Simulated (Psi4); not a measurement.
**CASSCF(7,8)/def2-SVP (density fitting, density fitting for correlation, nat orbs yes, sweep point 5) run of SiHClF (SMILES F[SiH]Cl)**

What is the energy change on altering one bond length of SiHClF at CASSCF(7,8)/def2-SVP (density fitting, density fitting for correlation, nat orbs yes, sweep point 5)? 

The calculation is run with Psi4 1.11.

2 further runs of the same task are left out: 1 that didn't finish, 1 set aside as unsound or not needed.

## 1. Starting point

The species is SiHClF (4 atoms), meant as a doublet with charge 0. SMILES: `F[SiH]Cl`. Geometry: relaxed at GFN2-xTB.

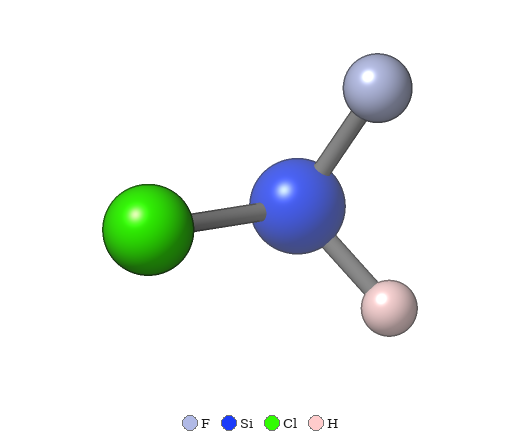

The structure, seen from a chosen angle (fluorine light blue, silicon blue, chlorine green, hydrogen pink).

## 2. A single-point energy at CASSCF(7,8)/def2-SVP (density fitting, density fitting for correlation, nat orbs yes, sweep point 5)

job.py reads:

```python
import psi4

psi4.set_memory(1600000000)
psi4.set_num_threads(1)
psi4.core.set_output_file('psi4.out', False)

geom = psi4.geometry("""
0 2
F     -1.87640356    -0.64687215     2.00783401
Si    -0.38718599    -0.42180577    -0.65656644
Cl     3.27419618    -1.03299989     0.14261763
H     -1.01060663     2.10167781    -1.49388519
units bohr
symmetry c1
""")

psi4.set_options({
    'reference': 'rohf',
    'puream': True,
    'scf_type': 'df',
    'restricted_docc': [17],
    'active': [8],
    'mcscf_type': 'df',
    'mcscf_maxiter': 80,
    'mcscf_r_convergence': 0.0001,
    'mcscf_e_convergence': 1e-06,
    'nat_orbs': True,
    'maxiter': 150,
})

e, wfn = psi4.energy('casscf/def2-SVP', return_wfn=True)
print(f'casscf/def2-SVP energy: {e:.10f} Eh')
```

The run is started by

```console
$ python job.py
```

psi4.out:

```text
=> Loading Basis Set <=

    Name: DEF2-SVP
    Role: ORBITAL
    Keyword: BASIS

         ---------------------------------------------------------
                                   SCF
                             ROHF Reference
                        1 Threads,   1525 MiB Core
         ---------------------------------------------------------

  ==> Geometry <==

    Molecular point group: c1
    Full point group: C1

    Geometry (in Bohr), charge = 0, multiplicity = 2:

       Center              X                  Y                   Z               Mass
    ------------   -----------------  -----------------  -----------------  -----------------
         F           -2.684044338989     0.053473341565     1.727448644074    18.998403162730
         SI          -1.194826768989     0.278539721565    -0.936951805926    27.976926534650
         CL           2.466555401011    -0.332654398435    -0.137767735926    34.968852682000
         H           -1.818247408989     2.802023301565    -1.774270555926     1.007825032230

  Running in c1 symmetry.

  Rotational constants: A =      0.74253  B =      0.14489  C =      0.12351 [cm^-1]
  Rotational constants: A =  22260.38083  B =   4343.60018  C =   3702.82769 [MHz]
  Nuclear repulsion =  141.879665284982593

  Charge       = 0
  Multiplicity = 2
  Electrons    = 41
  Nalpha       = 21
  Nbeta        = 20

  ==> Algorithm <==

  SCF Algorithm Type is DF.
  DIIS enabled.
  MOM disabled.
  Fractional occupation disabled.
  Guess Type is SAD.
  Energy threshold   = 1.00e-08
  Density threshold  = 1.00e-08
  Integral threshold = 1.00e-12

  ==> Primary Basis <==

  Basis Set: DEF2-SVP
    Blend: DEF2-SVP
    Number of shells: 25
    Number of basis functions: 55
    Number of Cartesian functions: 58
    Spherical Harmonics?: true
    Max angular momentum: 2

   => Loading Basis Set <=

    Name: (DEF2-SVP AUX)
    Role: JKFIT
    Keyword: DF_BASIS_SCF

  ==> Integral Setup <==

  DFHelper Memory: AOs need 0.009 GiB; user supplied 1.118 GiB.
  SCF_SUBTYPE=INCORE selected. In-core MEM_DF algorithm will be used.
  Using in-core AOs.

  ==> MemDFJK: Density-Fitted J/K Matrices <==

    J tasked:                   Yes
    K tasked:                   Yes
    wK tasked:                   No
    Memory [MiB]:              1144
    Algorithm:                 Core
    Schwarz Cutoff:           1E-12
    Mask sparsity (%):       1.3884
    Fitting Condition:        1E-10

   => Auxiliary Basis Set <=

  Basis Set: (DEF2-SVP AUX)
    Blend: DEF2-UNIVERSAL-JKFIT
    Number of shells: 107
    Number of basis functions: 351
    Number of Cartesian functions: 423
    Spherical Harmonics?: true
    Max angular momentum: 4

  Minimum eigenvalue in the overlap matrix is 2.4469086373E-02.
  Reciprocal condition number of the overlap matrix is 6.9324319157E-03.
    Using symmetric orthogonalization.

  ==> Pre-Iterations <==

  SCF Guess: Superposition of Atomic Densities via on-the-fly atomic UHF (no occupation information).

   -------------------------
    Irrep   Nso     Nmo
   -------------------------
     A         55      55
   -------------------------
    Total      55      55
   -------------------------

  ==> Iterations <==

                           Total Energy        Delta E     RMS |[F,P]|

   @DF-ROHF iter SAD:  -847.65338317245505   -8.47653e+02   0.00000e+00
   @DF-ROHF iter   1:  -848.14646522721841   -4.93082e-01   4.16761e-03 DIIS
   @DF-ROHF iter   2:  -848.17955980115016   -3.30946e-02   2.62373e-03 DIIS
   @DF-ROHF iter   3:  -848.19340544073441   -1.38456e-02   3.23731e-04 DIIS
   @DF-ROHF iter   4:  -848.19395395357924   -5.48513e-04   7.89545e-05 DIIS
   @DF-ROHF iter   5:  -848.19398226672695   -2.83131e-05   1.97494e-05 DIIS
   @DF-ROHF iter   6:  -848.19398448025197   -2.21353e-06   4.18382e-06 DIIS
   @DF-ROHF iter   7:  -848.19398462459560   -1.44344e-07   9.72388e-07 DIIS
   @DF-ROHF iter   8:  -848.19398463256732   -7.97172e-09   2.29714e-07 DIIS
   @DF-ROHF iter   9:  -848.19398463299785   -4.30532e-10   4.68875e-08 DIIS
   @DF-ROHF iter  10:  -848.19398463301400   -1.61435e-11   9.69409e-09 DIIS
  Energy and wave function converged.

  ==> Post-Iterations <==

    Orbital Energies [Eh]
    ---------------------

    Doubly Occupied:

       1A   -104.805203     2A    -68.849017     3A    -26.279197
       4A    -10.570917     5A     -8.045377     6A     -8.042691
       7A     -8.042646     8A     -6.213494     9A     -4.324228
      10A     -4.323122    11A     -4.322048    12A     -1.558274
      13A     -1.119054    14A     -0.758938    15A     -0.672017
      16A     -0.664633    17A     -0.624413    18A     -0.539453
      19A     -0.495095    20A     -0.486280

    Singly Occupied:

      21A     -0.160024

    Virtual:

      22A      0.148214    23A      0.192078    24A      0.233196
      25A      0.278759    26A      0.452848    27A      0.521375
      28A      0.573710    29A      0.592860    30A      0.634497
      31A      0.671770    32A      0.706250    33A      0.797294
      34A      0.868109    35A      0.989634    36A      1.025831
      37A      1.052750    38A      1.074291    39A      1.145268
      40A      1.215527    41A      1.235504    42A      1.249024
      43A      1.559732    44A      1.566980    45A      1.581178
      46A      1.619679    47A      1.809325    48A      1.856672
      49A      2.030166    50A      2.403954    51A      3.456166
      52A      3.460442    53A      3.531694    54A      3.551619
      55A      3.913648

    Final Occupation by Irrep:
              A
    DOCC [    20 ]
    SOCC [     1 ]
    NA   [    21 ]
    NB   [    20 ]

  @DF-ROHF Final Energy:  -848.19398463301400

   => Energetics <=

    Nuclear Repulsion Energy =            141.8796652849825932
    One-Electron Energy =               -1458.2962377857909360
    Two-Electron Energy =                 468.2225878677943456
    Total Energy =                       -848.1939846330139972

Computation Completed

Properties will be evaluated at   0.000000,   0.000000,   0.000000 [a0]

Properties computed using the SCF density matrix

 Multipole Moments:

 ------------------------------------------------------------------------------------
     Multipole            Electronic (a.u.)      Nuclear  (a.u.)        Total (a.u.)
 ------------------------------------------------------------------------------------

 L = 1.  Multiply by 2.5417464519 to convert [e a0] to [Debye]
 Dipole X            :          0.6857734           -0.7707794           -0.0850060
 Dipole Y            :         -1.4378073            1.5277147            0.0899074
 Dipole Z            :          0.9403520           -1.6866096           -0.7462576
 Magnitude           :                                                    0.7564455

 ------------------------------------------------------------------------------------

	total time  =          0 seconds =       0.00 minutes
  Constructing Basis Sets for MCSCF...

   => Loading Basis Set <=

    Name: (DEF2-SVP AUX)
    Role: JKFIT
    Keyword: DF_BASIS_SCF

         ---------------------------------------------------------
                Multi-Configurational Self-Consistent Field
                            (a 'D E T C I' module)

         ---------------------------------------------------------

Warning: iopen=0,opentype!=closed. Making iopen=1

   ==> Parameters <==

    EX LEVEL       =        7      H0 BLOCKSIZE  =     1000
    VAL EX LEVEL   =        0      H0 GUESS SIZE =     1000
    H0COUPLINGSIZE =        0      H0 COUPLING   =       NO
    MAXITER        =       12      NUM PRINT     =       20
    NUM ROOTS      =        1      ICORE         =        1
    PRINT LVL      =        1      FCI           =      YES
    R CONV         = 1.00e-07      MIXED         =      YES
    E CONV         = 1.00e-06      MIXED4        =      YES
    R4S            =       NO      REPL OTF      =       NO
    DIAG METHOD    =      SEM      FOLLOW ROOT   =        0
    PRECONDITIONER = DAVIDSON      UPDATE        = DAVIDSON
    S              =   0.5000      Ms0           =       NO
    GUESS VECTOR   =  H0BLOCK      OPENTYPE      = HIGHSPIN
    COLLAPSE SIZE  =        1      HD AVG        = EVANGELISTI
    MAX NUM VECS   =       13      REF SYM       =     AUTO
    IOPEN        =      YES

    EX ALLOW       =  1  1  1  1  1  1  1
    STATE AVERAGE  =  0(1.00)

   ==> CI Orbital and Space information <==

   ------------------------------------
               Space    Total     A
   ------------------------------------
                 Nso       55    55
                 Nmo       55    55
               Ndocc       20    20
               Nsocc        1     1
   ------------------------------------
               MCSCF Spaces
   ------------------------------------
         Frozen DOCC        0     0
     Restricted DOCC       17    17
              Active        8     8
     Restricted UOCC       30    30
         Frozen UOCC        0     0
   ------------------------------------

   ==> Setting up CI strings <==

    There are 70 alpha and 56 beta strings
    The CI space requires 3920 (3.92E+03) determinants and 1 blocks

   ==> Setting up DF-MCSCF integrals <==

  DFHelper Memory: AOs need 0.009 GiB; user supplied 1.192 GiB.
  SCF_SUBTYPE=INCORE selected. In-core MEM_DF algorithm will be used.
  Using in-core AOs.

  ==> MemDFJK: Density-Fitted J/K Matrices <==

    J tasked:                   Yes
    K tasked:                   Yes
    wK tasked:                   No
    Memory [MiB]:              1220
    Algorithm:                 Core
    Schwarz Cutoff:           1E-12
    Mask sparsity (%):       1.3884
    Fitting Condition:        1E-10

   => Auxiliary Basis Set <=

  Basis Set: (DEF2-SVP AUX)
    Blend: DEF2-UNIVERSAL-JKFIT
    Number of shells: 107
    Number of basis functions: 351
    Number of Cartesian functions: 423
    Spherical Harmonics?: true
    Max angular momentum: 4

  DFHelper Memory: AOs need 0.009 GiB; user supplied 1.192 GiB.
  SCF_SUBTYPE=INCORE selected. In-core MEM_DF algorithm will be used.
  Using in-core AOs.

   ==> Starting DF-MCSCF iterations <==

           Iter         Total Energy       Delta E   Orb RMS    CI RMS  NCI NORB
   @DF-MCSCF  1:   -848.200085064694   -6.1004e-03  9.63e-04  5.09e-07    8    1  Initial CI
      Warning! Maxstep = 0.55, scaling to 0.50
   @DF-MCSCF  2:   -848.216974127257   -1.6889e-02  1.92e-03  3.63e-07   10    1  TS
   @DF-MCSCF  3:   -848.229759096526   -1.2785e-02  1.46e-03  1.73e-06    9    1  TS
   @DF-MCSCF  4:   -848.238082703204   -8.3236e-03  1.16e-03  5.99e-07   10    1  TS, DIIS
   @DF-MCSCF  5:   -848.241941286765   -3.8586e-03  7.76e-04  4.79e-07   10    1  TS, DIIS
   @DF-MCSCF  6:   -848.243608206203   -1.6669e-03  5.59e-04  5.81e-07    9    1  TS, DIIS
   @DF-MCSCF  7:   -848.245772180723   -2.1640e-03  4.37e-04  3.40e-07   10    1  TS, DIIS
   @DF-MCSCF  8:   -848.247379720575   -1.6075e-03  4.83e-04  2.17e-07   10    1  TS, DIIS
   @DF-MCSCF  9:   -848.246471354088    9.0837e-04  4.34e-04  4.41e-07    9    1  TS, DIIS
   @DF-MCSCF 10:   -848.245333413655    1.1379e-03  2.98e-04  3.08e-07   10    1  TS, DIIS
   @DF-MCSCF 11:   -848.245231510233    1.0190e-04  1.96e-04  1.74e-07   10    1  TS, DIIS
   @DF-MCSCF 12:   -848.245534891943   -3.0338e-04  1.58e-04  8.35e-08   10    1  TS, DIIS
   @DF-MCSCF 13:   -848.245990374829   -4.5548e-04  1.52e-04  8.45e-08   10    1  TS, DIIS
   @DF-MCSCF 14:   -848.246272843749   -2.8247e-04  1.65e-04  6.14e-08   10    1  TS, DIIS
   @DF-MCSCF 15:   -848.246499195295   -2.2635e-04  1.83e-04  1.31e-07    9    1  TS, DIIS
   @DF-MCSCF 16:   -848.246363497923    1.3570e-04  1.70e-04  9.96e-08    9    1  TS, DIIS
   @DF-MCSCF 17:   -848.246279985700    8.3512e-05  1.51e-04  1.20e-07    9    1  TS, DIIS
   @DF-MCSCF 18:   -848.246623935848   -3.4395e-04  1.51e-04  8.55e-08   10    1  TS, DIIS
   @DF-MCSCF 19:   -848.246786216670   -1.6228e-04  1.61e-04  7.65e-08    9    1  TS, DIIS
   @DF-MCSCF 20:   -848.246778405450    7.8112e-06  1.59e-04  6.38e-08    8    1  TS, DIIS
   @DF-MCSCF 21:   -848.246892555879   -1.1415e-04  1.42e-04  5.33e-08   10    1  TS, DIIS
   @DF-MCSCF 22:   -848.247193700359   -3.0114e-04  1.47e-04  5.24e-08   10    1  TS, DIIS
   @DF-MCSCF 23:   -848.247240704198   -4.7004e-05  1.59e-04  5.06e-08   10    1  TS, DIIS
   @DF-MCSCF 24:   -848.247177869527    6.2835e-05  1.55e-04  1.55e-07    8    1  TS, DIIS
   @DF-MCSCF 25:   -848.247266029992   -8.8160e-05  1.63e-04  7.25e-08    9    1  TS, DIIS
   @DF-MCSCF 26:   -848.247272416529   -6.3865e-06  1.67e-04  8.97e-08    8    1  TS, DIIS
   @DF-MCSCF 27:   -848.247460597028   -1.8818e-04  1.57e-04  7.04e-08   10    1  TS, DIIS
   @DF-MCSCF 28:   -848.247573844441   -1.1325e-04  1.67e-04  8.17e-08    9    1  TS, DIIS
   @DF-MCSCF 29:   -848.247527652470    4.6192e-05  1.65e-04  4.86e-08    8    1  TS, DIIS
   @DF-MCSCF 30:   -848.247573217295   -4.5565e-05  1.68e-04  1.20e-07    7    1  TS, DIIS
   @DF-MCSCF 31:   -848.247583742425   -1.0525e-05  1.69e-04  9.46e-08    7    1  TS, DIIS
   @DF-MCSCF 32:   -848.247580330045    3.4124e-06  1.65e-04  8.10e-08    9    1  TS, DIIS
   @DF-MCSCF 33:   -848.247529423450    5.0907e-05  1.42e-04  7.04e-08   10    1  TS, DIIS
   @DF-MCSCF 34:   -848.247589299886   -5.9876e-05  9.70e-05  5.05e-08   11    1  TS, DIIS
   @DF-MCSCF 35:   -848.247618656474   -2.9357e-05  7.76e-05  3.40e-08   11    1  TS, DIIS
   @DF-MCSCF 36:   -848.247633684665   -1.5028e-05  6.62e-05  5.06e-08   10    1  TS, DIIS
   @DF-MCSCF 37:   -848.247671231140   -3.7546e-05  6.73e-05  6.60e-08   10    1  TS, DIIS
   @DF-MCSCF 38:   -848.247693188696   -2.1958e-05  7.30e-05  6.28e-08    9    1  TS, DIIS
   @DF-MCSCF 39:   -848.247666812050    2.6377e-05  6.44e-05  5.78e-08    9    1  TS, DIIS
   @DF-MCSCF 40:   -848.247642335342    2.4477e-05  4.82e-05  2.92e-08   10    1  TS, DIIS
   @DF-MCSCF 41:   -848.247650401874   -8.0665e-06  3.58e-05  1.69e-08   11    1  TS, DIIS
   @DF-MCSCF 42:   -848.247678089183   -2.7687e-05  3.78e-05  9.51e-09   11    1  TS, DIIS
   @DF-MCSCF 43:   -848.247690834127   -1.2745e-05  4.20e-05  1.32e-08   10    1  TS, DIIS
   @DF-MCSCF 44:   -848.247675319286    1.5515e-05  3.36e-05  1.41e-08   10    1  TS, DIIS
   @DF-MCSCF 45:   -848.247671657290    3.6620e-06  2.54e-05  2.12e-08   10    1  TS, DIIS
   @DF-MCSCF 46:   -848.247686544681   -1.4887e-05  1.74e-05  1.28e-08   11    1  TS, DIIS
   @DF-MCSCF 47:   -848.247697288148   -1.0743e-05  1.48e-05  8.50e-09   11    1  TS, DIIS
   @DF-MCSCF 48:   -848.247706590510   -9.3024e-06  1.26e-05  7.41e-09   11    1  TS, DIIS
   @DF-MCSCF 49:   -848.247715336666   -8.7462e-06  1.17e-05  8.53e-09   11    1  TS, DIIS
   @DF-MCSCF 50:   -848.247719588910   -4.2522e-06  1.34e-05  4.06e-09   11    1  TS, DIIS
   @DF-MCSCF 51:   -848.247719397671    1.9124e-07  1.36e-05  5.29e-09    9    1  TS, DIIS

          @DF-MCSCF has converged!

   @DF-MCSCF Final Energy: -848.247719397670835

   Computing CI Natural Orbitals

   ==> Starting CI iterations <==

    H0 Block Eigenvalue = -848.24654711

    Simultaneous Expansion Method (Block Davidson Method)
    Using 1 initial trial vectors

     Iter   Root       Total Energy       Delta E      C RMS

   @CI  0:     0   -848.246547110527   -1.1754E+01   6.6207E-02
   @CI  1:     0   -848.247680292249   -1.1332E-03   1.0411E-02
   @CI  2:     0   -848.247716602653   -3.6310E-05   3.1556E-03
   @CI  3:     0   -848.247719303061   -2.7004E-06   4.4453E-04
   @CI  4:     0   -848.247719380553   -7.7492E-08   1.4621E-04 c

   ==> Energetics <==

    SCF energy =         -848.193984633013997
    Total MCSCF energy = -848.247719397670835

   ==> MCSCF root 0 information <==

    MCSCF Root 0 energy =  -848.247719380552894

   Active Space Natural occupation numbers:

         A   1.987498         A   1.986986         A   1.974005
         A   1.000907         A   0.019503         A   0.014646
         A   0.013467         A   0.002989

   The 20 most important determinants:

    *   1    0.986942  (    0,    0)  18AX 19AX 20AX 21AA
    *   2    0.060751  (    2,    4)  18AX 19AX 21AA 22AX
    *   3    0.038737  (    6,   10)  18AX 19AX 21AA 23AX
    *   4    0.035928  (   16,   20)  18AX 19AX 21AA 24AX
    *   5    0.034009  (    7,   11)  18AX 20AX 21AA 23AX
    *   6   -0.031839  (    0,   16)  18AX 19AA 20AA 21AA 22AB 23AB
    *   7   -0.031772  (   12,    0)  18AX 19AB 20AB 21AA 22AA 23AA
    *   8    0.030969  (   18,   22)  19AX 20AX 21AA 24AX
    *   9    0.030054  (    0,   27)  18AA 19AX 20AA 21AA 22AB 24AB
    *  10    0.029825  (   23,    0)  18AB 19AX 20AB 21AA 22AA 24AA
    *  11    0.027507  (    7,    4)  18AX 19AB 20AA 21AA 22AB 23AA
    *  12    0.027405  (    2,   11)  18AX 19AA 20AB 21AA 22AA 23AB
    *  13   -0.025871  (    2,   22)  18AA 19AX 20AB 21AA 22AA 24AB
    *  14    0.025751  (   36,   35)  18AX 19AX 21AA 25AX
    *  15   -0.025744  (   18,    4)  18AB 19AX 20AA 21AA 22AB 24AA
    *  16    0.020304  (    4,    6)  19AX 20AX 21AA 22AX
    *  17    0.020149  (    3,    5)  18AX 20AX 21AA 22AX
    *  18    0.019519  (    0,   32)  18AA 19AA 20AX 21AA 23AB 24AB
    *  19   -0.019411  (    7,   22)  18AA 19AB 20AX 21AA 23AA 24AB
    *  20    0.019377  (   30,    0)  18AB 19AB 20AX 21AA 23AA 24AA

Properties will be evaluated at   0.000000,   0.000000,   0.000000 [a0]

Properties computed using the CASSCF density matrix

 Multipole Moments:

 ------------------------------------------------------------------------------------
     Multipole            Electronic (a.u.)      Nuclear  (a.u.)        Total (a.u.)
 ------------------------------------------------------------------------------------

 L = 1.  Multiply by 2.5417464519 to convert [e a0] to [Debye]
 Dipole X            :          0.7747947           -0.7707794            0.0040153
 Dipole Y            :         -1.4518300            1.5277147            0.0758847
 Dipole Z            :          0.9612393           -1.6866096           -0.7253702
 Magnitude           :                                                    0.7293398

 ------------------------------------------------------------------------------------
```

Standard output:

```text
casscf/def2-SVP energy: -848.2477193806 Eh
```

Run time: 27 s. Hardware: 1 thread of Intel Xeon Platinum 8259CL at 2.50GHz (Skylake/Cascade Lake), shared host; peak memory 0.2 GiB.

[end of part 1 of 2]
